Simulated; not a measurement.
# Bi2PtS6: from a guess to a relaxed structure, part 3 of 3

Aim: relax a trial structure of Bi2PtS6 and see where it ends.

DFT PBE, scalar-relativistic, plane waves, PAW.

**5. Changing settings: mixing.algorithm msr1, mixing.beta 0.2, mixing.ndim 4**

The input, input.yaml:

```yaml
crystal:
  lattice:
    - [0.0, 4.5843781651, 4.5843781651]
    - [4.5843781651, 0.0, 4.5843781651]
    - [4.5843781651, 4.5843781651, 0.0]
  atoms:
    - { symbol: Bi, position: [0.25, 0.25, 0.25] }
    - { symbol: Bi, position: [0.75, 0.75, 0.75] }
    - { symbol: Pt, position: [0.0, 0.0, 0.0] }
    - { symbol: S, position: [0.7469654869, 0.2530345131, 0.2530345131] }
    - { symbol: S, position: [0.2530345131, 0.7469654869, 0.7469654869] }
    - { symbol: S, position: [0.2530345131, 0.7469654869, 0.2530345131] }
    - { symbol: S, position: [0.7469654869, 0.2530345131, 0.7469654869] }
    - { symbol: S, position: [0.2530345131, 0.2530345131, 0.7469654869] }
    - { symbol: S, position: [0.7469654869, 0.7469654869, 0.2530345131] }
basis:
  ecutwfc: 420
kpoints:
  mp_grid: { grid: [8, 8, 8] }
hamiltonian:
  xc: pbe
scf:
  occupations: { method: gaussian, width: 0.1 }
  mixing: { algorithm: msr1, beta: 0.2, ndim: 4 }
output:
  forces: true
  eigenvalues: true
  stress: true
```

Started as:

```
> dft run input.yaml --threads 1 --pin off --max-ram 2560MiB --backend cpu --events-out ev --progress --plain --runs-dir out
```

Standard output, shortened:

```text
Warning: RAYON_NUM_THREADS=1 ignored (pool sized by the plan → 1); use --threads N
[...]
Pseudopotentials: kind: paw
Pseudopotential: Bi, paw, valence charge 15, recommended cutoff 420 eV (normal), Bi.paw
Pseudopotential: Pt, paw, valence charge 18, recommended cutoff 420 eV (normal), Pt.paw
Pseudopotential: S, paw, valence charge 6, recommended cutoff 420 eV (normal), S.paw
Functional definition: PBE
[...]
Crystal: 9 atoms, lattice volume = 192.695 Å³
[...]
  atom   5  S     -0.00033196     0.00000000    -0.00000000
  atom   6  S      0.00000000     0.00033196     0.00000000
  atom   7  S     -0.00000000    -0.00033196    -0.00000000
  atom   8  S     -0.00000000     0.00000000     0.00033196
[...]
--- Stress (GPa, compression-positive) ---
        0.004428       0.000000      -0.000000
        0.000000       0.004428       0.000000
       -0.000000      -0.000000       0.004428
  P = ⅓ Tr σ = 0.0044 GPa (0.044 kbar)
--- Band table (eV; the first three rows and the last of 29) ---
[...]
```

It took 18 s on 1 thread of Intel Xeon at 2.70GHz, shared host; peak memory 0.58 GiB.

| run | ending | energy change | pressure (GPa) | gap (eV) | force (eV/Å) | cycles | time |
| --- | --- | --- | --- | --- | --- | --- | --- |
| step 4 | converged | 0 | 0.0 | 0.00 | 0.00 | - | 2.3 min |
| variant | converged | 0.0 meV/atom | 0.0 | 0.00 | 0.00 | 8 | 18 s |

Same state: the changed mixing leaves the energy within 0.5 meV/atom.

**6. Relaxation repeated from the relaxed cell**

The input, input.yaml:

```yaml
crystal:
  lattice:
    - [0.0, 4.5843781651, 4.5843781651]
    - [4.5843781651, 0.0, 4.5843781651]
    - [4.5843781651, 4.5843781651, 0.0]
  atoms:
    - { symbol: Bi, position: [0.25, 0.25, 0.25] }
    - { symbol: Bi, position: [0.75, 0.75, 0.75] }
    - { symbol: Pt, position: [0.0, 0.0, 0.0] }
    - { symbol: S, position: [0.7469654869, 0.2530345131, 0.2530345131] }
    - { symbol: S, position: [0.2530345131, 0.7469654869, 0.7469654869] }
    - { symbol: S, position: [0.2530345131, 0.7469654869, 0.2530345131] }
    - { symbol: S, position: [0.7469654869, 0.2530345131, 0.7469654869] }
    - { symbol: S, position: [0.2530345131, 0.2530345131, 0.7469654869] }
    - { symbol: S, position: [0.7469654869, 0.7469654869, 0.2530345131] }
basis:
  ecutwfc: 420
kpoints:
  mp_grid: { grid: [8, 8, 8] }
hamiltonian:
  xc: pbe
scf:
  occupations: { method: gaussian, width: 0.1 }
output:
  forces: true
  stress: true
  eigenvalues: true
  write_density: true
  write_potential: true
  elf: true
  volumetric_format: npy
relax:
  adjacent_minimum: "off"
  f_tol: 0.01
  max_steps: 80
  cell: { stress_tol: 0.05 }
```

Started as:

```
> dft run input.yaml --threads 1 --pin off --max-ram 2560MiB --backend cpu --events-out ev --progress --plain --runs-dir out
```

Standard output:

```text
Warning: RAYON_NUM_THREADS=1 ignored (pool sized by the plan → 1); use --threads N
[... 10 set-up lines as earlier in the session ...]
Crystal: 9 atoms, lattice volume = 192.695 Å³
Basis set: ecut = 420 eV, 3719 PW (Γ), exchange–correlation on 90×90×90 points (8 copies of the dense FFT grid, shifted against one another)
Bands: 51, of which v1, the nominal top of the filled ones, is band 42 counted from 1 (41 counted from 0)
[... 1 set-up line as earlier in the session ...]
Space group: Fm-3m (ITA 225), of the structure as read, at distance tolerance 5.8e-5 Å
k-points: 29 of 512
[... 10 set-up lines as earlier in the session ...]
SCF iter   1: F=—  HF=-42726.814915 eV  |F-HF|=—  |Δ(HF+E_count)|=         —  Δρ=4.67e-3  dr2=3.62e-2  ethr=1.77e-3  ⟨swp⟩=8.8  Hψ=5932  notcnv=0
preconditioner: auto → Kerker (q_TF=auto, 2.376 Å⁻¹)  [metal: Δε(μ)=0.011 eV  Ē_g=7.485 eV  σ=0.100 eV  W_gap=0.06  n_scr=58 (ndim 8)  ℏωp=20.0 eV  f_vac=0.000  D(μ)=8.49/eV (n_scr^D=64)]
SCF iter   2: F=—  HF=-42726.812555 eV  |F-HF|=—  |Δ(HF+E_count)|=   2.36e-3  Δρ=2.63e-3  dr2=1.42e-2  ethr=4.31e-5  ⟨swp⟩=1.5  Hψ=1732  notcnv=0
SCF iter   3: F=—  HF=-42726.810124 eV  |F-HF|=—  |Δ(HF+E_count)|=   2.43e-3  Δρ=3.66e-4  dr2=2.54e-4  ethr=1.69e-5  ⟨swp⟩=2.3  Hψ=1987  notcnv=0
SCF iter   4: F=—  HF=-42726.810108 eV  |F-HF|=—  |Δ(HF+E_count)|=   1.55e-5  Δρ=8.98e-5  dr2=3.73e-5  ethr=3.03e-7  ⟨swp⟩=2.2  Hψ=2137  notcnv=0
SCF iter   5: F=—  HF=-42726.810261 eV  |F-HF|=—  |Δ(HF+E_count)|=   1.53e-4  Δρ=2.07e-5  dr2=1.36e-6  ethr=4.44e-8  ⟨swp⟩=2.1  Hψ=2045  notcnv=0
SCF iter   6: F=—  HF=-42726.810261 eV  |F-HF|=—  |Δ(HF+E_count)|=   5.34e-8  Δρ=6.01e-6  dr2=1.55e-7  ethr=1.61e-9  ⟨swp⟩=2.1  Hψ=2126  notcnv=0
SCF iter   7: F=-42726.810261 eV  HF=-42726.810261 eV  |F-HF|=3.06e-10  |Δ(HF+E_count)|=   9.97e-9  Δρ=1.67e-6  dr2=1.49e-8  ethr=1.19e-10  ⟨swp⟩=12.6  Hψ=10857  notcnv=0
SCF 1 converged in 7 iterations: F = -42726.810261 eV  dr2 = 1.49e-8
relax step   1: F+E_penalty+E_count = -42726.81026093 eV  Δ(F+E_penalty+E_count) = +0.000e0 eV  max|allowed force component| = 3.275e-4 eV/Å  Δτ_max = 0.0000 Å  P = +0.004 GPa  Ω = 192.695 Å³  (7 SCF iters, dr2 threshold 1.00e-7 eV, accepted)
[... 2 set-up lines as earlier in the session ...]
iter 1 solved again at ethr=1.70e-7 eV; its pass at ethr=3.10e-3 eV (dr2=1.42e-4 eV) is discarded
SCF iter   1: F=—  HF=-42726.810100 eV  |F-HF|=—  |Δ(HF+E_count)|=         —  Δρ=1.89e-6  dr2=1.51e-8  ethr=1.70e-7  ⟨swp⟩=4.0  Hψ=9653  notcnv=0
eigensolver tolerance schedule: the retry pair's looser diagonalisation over-reported the residual by 9460.35 of it (diagonalisation noise at 1.07 of the residual, at the tolerance the schedule requests for it); recorded, not acted on — ethr = c·dr2/N_el stays at c = 1.0e-1
preconditioner: auto → Kerker (q_TF=auto, 2.376 Å⁻¹)  [metal: Δε(μ)=0.023 eV  Ē_g=12.220 eV  σ=0.100 eV  W_gap=0.13  n_scr=58 (ndim 8)  ℏωp=23.3 eV  f_vac=0.000  D(μ)=9.27/eV (n_scr^D=64)]
SCF iter   2: F=—  HF=-42726.810261 eV  |F-HF|=—  |Δ(HF+E_count)|=   1.61e-4  Δρ=1.36e-6  dr2=9.04e-9  ethr=1.79e-11  ⟨swp⟩=3.7  Hψ=3959  notcnv=0
SCF iter   3: F=—  HF=-42726.810261 eV  |F-HF|=—  |Δ(HF+E_count)|=   2.63e-9  Δρ=8.77e-7  dr2=1.97e-9  ethr=1.08e-11  ⟨swp⟩=2.7  Hψ=2695  notcnv=0
SCF iter   4: F=—  HF=-42726.810261 eV  |F-HF|=—  |Δ(HF+E_count)|=  7.86e-10  Δρ=6.55e-7  dr2=4.48e-10  ethr=2.35e-12  ⟨swp⟩=2.0  Hψ=2181  notcnv=0
iter 5 did not close the SCF: its close was put off for the readings that it lacked (scf_convergence_deferred on its scf_iter line)
SCF iter   5: F=-42726.810261 eV  HF=-42726.810261 eV  |F-HF|=7.28e-12  |Δ(HF+E_count)|=  4.37e-11  Δρ=2.33e-7  dr2=5.53e-11  ethr=1.00e-12  ⟨swp⟩=2.0  Hψ=1654  notcnv=0
SCF iter   6: F=-42726.810261 eV  HF=-42726.810261 eV  |F-HF|=7.28e-12  |Δ(HF+E_count)|=  2.18e-11  Δρ=2.65e-8  dr2=1.65e-12  ethr=1.00e-12  ⟨swp⟩=4.9  Hψ=6951  notcnv=0
SCF 2 converged in 6 iterations: F = -42726.810261 eV  dr2 = 1.65e-12
relax step   2: F+E_penalty+E_count = -42726.81026093 eV  Δ(F+E_penalty+E_count) = -6.083e-9 eV  max|allowed force component| = 3.283e-4 eV/Å  Δτ_max = 0.0000 Å  P = +0.004 GPa  Ω = 192.695 Å³  stress off target by 4.36e-3 GPa  SCF on the basis re-selected at this cell (its energy is not comparable with the rows above)  (6 SCF iters)
basis re-selected at this cell: Δ(F+E_penalty+E_count) = -6.083e-9 eV, ΔP = -0.000 GPa vs the last step (what re-selecting the basis moved, of the pressure what is left beyond the Pulay correction that the steps carried, after the strain that the cell walked since its last selection, with what the two solves' SCF thresholds leave and, on support functions, any second-order correction that the steps lacked; it is no measure of the basis error at this ecutwfc). This SCF's stress stands 4.36e-3 GPa from its target on what of the cell is left free (relax.cell.stress_tol is 5.00e-2 GPa) and its largest allowed force component is 3.28e-4 eV/Å (relax.f_tol is 1.00e-2 eV/Å): within both
SCF converged after 6 iterations
Free energy (F): -42726.810261 eV
Harris-Foulkes:  -42726.810261 eV  (|F-HF|=7.28e-12)
Internal energy: -42726.763896 eV  (E = F + TS)
E sigma→0 (E₀):  -42726.787079 eV
Entropy (-TS):   -0.046365 eV (-5.152 meV/atom)
Fermi energy:    9.012532 eV
--- Per-component energies (eV) ---
  E_band       = -522.579976
  E_kinetic    = 1869.006595
  E_local      = -6583.509515  (includes V_loc(G=0)·N_el)
  E_nonlocal   = 1494.960915
  E_hartree    = 2348.725627
  E_xc         = -1142.844719
  E_vxc        = -1110.151135  (∫ρ·V_xc dr)
  E_paw        = -34380.740606  (= ΣΔE_a)
  E_vpaw       = -890.337364  (= ΣTr[D̂ρ^β])
  E_aug_tail   = -0.000673  (compensation charges beyond the density's cutoff)
  E_ewald      = -6332.361520
  E_smearing   = -0.046365  (= −TS)
  E_closure    = -0.000000  (closes the sum)
  Σ components = -42726.810261   (vs F -42726.810261, Δ=0.00e0)
--- Forces (eV/Å), atoms counted from 1 ---
  atom   1  Bi     0.00000000     0.00000000    -0.00000000
  atom   2  Bi    -0.00000000     0.00000000     0.00000000
  atom   3  Pt     0.00000000    -0.00000000     0.00000000
  atom   4  S      0.00032830    -0.00000000    -0.00000000
  atom   5  S     -0.00032830     0.00000000    -0.00000000
  atom   6  S      0.00000000     0.00032830     0.00000000
  atom   7  S     -0.00000000    -0.00032830     0.00000000
  atom   8  S      0.00000000     0.00000000     0.00032830
  atom   9  S      0.00000000    -0.00000000    -0.00032830
  max |Σ_I F_I| component: 1.90e-17 eV/Å
--- Stress (GPa, compression-positive) ---
        0.004355       0.000000       0.000000
        0.000000       0.004355      -0.000000
        0.000000       0.000000       0.004355
  P = ⅓ Tr σ = 0.0044 GPa (0.044 kbar)
--- Band table (eV; the first three rows and the last of 29) ---
  k-point 0: bands = ["-89.9784", "-44.1988", "-44.1988", "-44.1988", "-14.2805", "-14.2805", "-14.2764", "-14.2764", "-14.2764", "-14.2702", "-14.2702", "-14.2702", "-14.2687", "-14.2687", "-5.2207", "-2.7824", "-2.7824", "-2.7824", "-2.6217", "-2.6217", "-1.3154", "-0.5207", "2.8756", "3.1530", "3.1530", "3.1530", "4.4988", "4.4988", "4.4988", "4.5565", "4.5565", "6.5818", "6.5818", "6.5818", "7.9651", "7.9651", "7.9651", "8.6064", "8.6064", "8.6064", "9.5947", "9.5947", "9.5947", "12.5813", "12.5813", "12.5813", "12.7754", "12.7754", "13.0261", "13.0261", "13.0261"]
  k-point 1: bands = ["-89.9784", "-44.1988", "-44.1988", "-44.1988", "-14.2801", "-14.2801", "-14.2761", "-14.2761", "-14.2761", "-14.2704", "-14.2704", "-14.2704", "-14.2691", "-14.2691", "-5.1565", "-2.9023", "-2.8137", "-2.8137", "-2.5997", "-2.5997", "-1.3584", "-0.5929", "3.0031", "3.2247", "3.2247", "3.3704", "4.1988", "4.1988", "4.6328", "4.9370", "4.9370", "6.5090", "6.5090", "6.6023", "7.9551", "7.9551", "8.0133", "8.4276", "8.6002", "8.6002", "9.4567", "9.4567", "9.5120", "12.0122", "12.3700", "12.3700", "12.5329", "12.7168", "12.7168", "12.9096", "12.9096"]
  k-point 2: bands = ["-89.9784", "-44.1988", "-44.1988", "-44.1988", "-14.2788", "-14.2788", "-14.2754", "-14.2753", "-14.2753", "-14.2709", "-14.2709", "-14.2709", "-14.2704", "-14.2704", "-4.9685", "-3.2348", "-2.8705", "-2.8705", "-2.5655", "-2.5655", "-1.4044", "-0.7771", "3.3265", "3.4019", "3.4019", "3.9055", "4.0080", "4.0080", "4.9386", "5.2888", "5.2888", "6.4077", "6.4077", "6.6363", "7.8719", "7.8719", "8.1545", "8.1789", "8.6400", "8.6400", "9.1009", "9.1009", "9.2904", "10.8265", "11.4734", "12.0101", "12.0101", "12.5210", "12.5210", "12.7072", "12.7072"]
  k-point 28: bands = ["-89.9784", "-44.1988", "-44.1988", "-44.1988", "-14.2774", "-14.2774", "-14.2748", "-14.2746", "-14.2726", "-14.2726", "-14.2715", "-14.2715", "-14.2713", "-14.2712", "-4.0859", "-3.6510", "-3.3593", "-3.3593", "-2.7879", "-2.5445", "-1.1532", "-1.1532", "3.3885", "3.8276", "4.2584", "4.2899", "4.2899", "4.9069", "5.8036", "5.9497", "5.9497", "6.5077", "6.5077", "6.6484", "6.7969", "7.5966", "7.5966", "7.6684", "8.4277", "8.6005", "8.6005", "8.9863", "8.9863", "10.1219", "10.4220", "10.4255", "10.4371", "11.5212", "11.5212", "11.5446", "12.2330"]
--- Relaxed structure (1 steps of the walk, 1 accepted, 1 SCFs on fresh bases) ---
  F+E_penalty+E_count = -42726.81026093 eV   max|allowed force component| = 3.283e-4 eV/Å   (the final SCF, on the basis selected at the relaxed cell)
  cell:  # Å, volume = 192.6954 Å³
    - [0.0, 4.5843781651, 4.5843781651]
    - [4.5843781651, 0.0, 4.5843781651]
    - [4.5843781651, 4.5843781651, 0.0]
  atoms:
    - { symbol: Bi, position: [0.24999999999999997, 0.24999999999999997, 0.24999999999999997] }
    - { symbol: Bi, position: [0.75, 0.75, 0.75] }
    - { symbol: Pt, position: [0.0, 0.0, 0.0] }
    - { symbol: S, position: [0.7469654868999999, 0.2530345131, 0.2530345131000001] }
    - { symbol: S, position: [0.2530345130999999, 0.7469654869, 0.7469654869] }
    - { symbol: S, position: [0.2530345131, 0.7469654868999999, 0.2530345131000001] }
    - { symbol: S, position: [0.7469654869, 0.2530345130999999, 0.7469654869] }
    - { symbol: S, position: [0.2530345131, 0.2530345131, 0.7469654868999999] }
    - { symbol: S, position: [0.7469654869, 0.7469654869, 0.2530345130999999] }
```

Wall time 41 s (1 thread of Intel Xeon at 2.70GHz, shared host); peak memory 0.61 GiB.

Relaxation path:

```csv
step,E - E(step 1) (eV/cell),largest force component (eV/Å),pressure (GPa),volume (Å³)
1,0.0000,0.0003,0.00,192.70
2,0.0000,0.0003,0.00,192.70
```

Step 1 is the start. Step 2 repeats the geometry before it on a plane-wave basis chosen anew for that cell, so its energy need not be comparable with the rows above.

Lengths and angles in the start's conventional setting:

|  | before | after | change |
| --- | --- | --- | --- |
| a (Å) | 9.169 | 9.169 | 0.0 % |
| b (Å) | 9.169 | 9.169 | 0.0 % |
| c (Å) | 9.169 | 9.169 | 0.0 % |
| volume (Å³/atom) | 21.41 | 21.41 | 0.0 % |
| shortest distance (Å) | 2.320 | 2.320 | 0.0 % |
| space group (0.01 Å) | Fm-3m | Fm-3m | same |

Forces and stress were held to the start's 48 operations: a distortion of lower symmetry was not tested.

Axes a, b and c in the maps are those of this run's conventional cell (a, b, c = 9.169, 9.169, 9.169 Å).

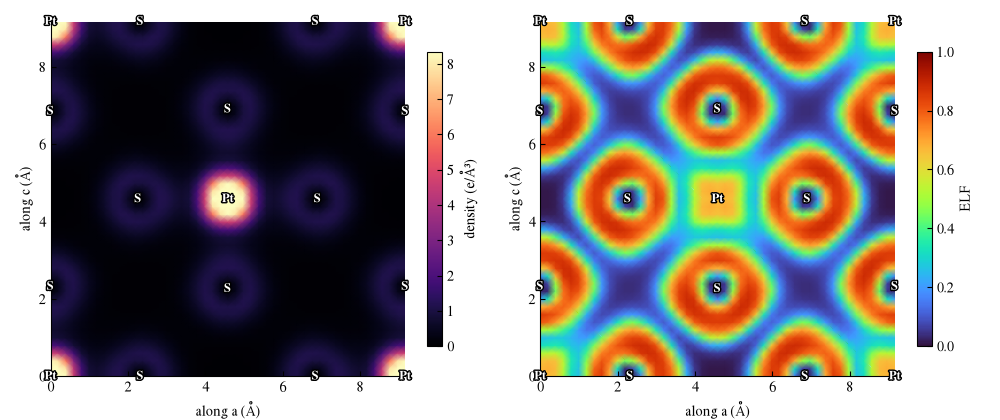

Density (left) and ELF (right) in a lattice plane of the grid's cell (edges 9.17 and 9.17 Å, at 0.000 of the third edge), which holds Pt and S. Only atoms in the plane are labelled; the density scale stops at 8.35 e/Å³. Both are smooth fields of the valence electrons: close to the nuclei they are not physical.

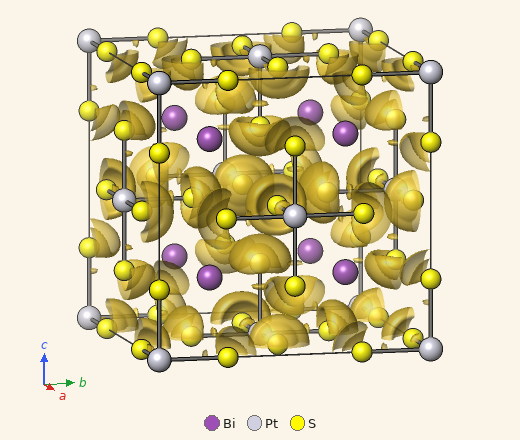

Surface of ELF = 0.83, drawn in one cell.

The highest ELF values outside the cores: 0.89 in the shell around S, 0.8 Å from S.

**7. Summary of results**

What follows sums up all 3 parts. Changes of volume or cell count from the first structure of part 1.

```
                              quantity                                                                      value
symmetry at the end (tolerance 0.05 Å)                                                space group Fm-3m (No. 225)
                     conventional cell  a = 9.169 Å, b = 9.169 Å, c = 9.169 Å, α = 90.00°, β = 90.00°, γ = 90.00°
                                volume                                                              21.41 Å³/atom
              energy over the elements                                                              +0.19 eV/atom
                       gap on the mesh                                                               none (metal)
```

**Reading.** The space group Fm-3m (No. 225) is kept, and the volume per atom shrinks by 6.7 % from the first guess. With a positive formation energy it can't be a ground state. No finished test with a distortion of lower symmetry is shown, so the end may be a saddle point. Spin-orbit coupling is left out for Bi, Pt. Other magnetic orders were not searched.
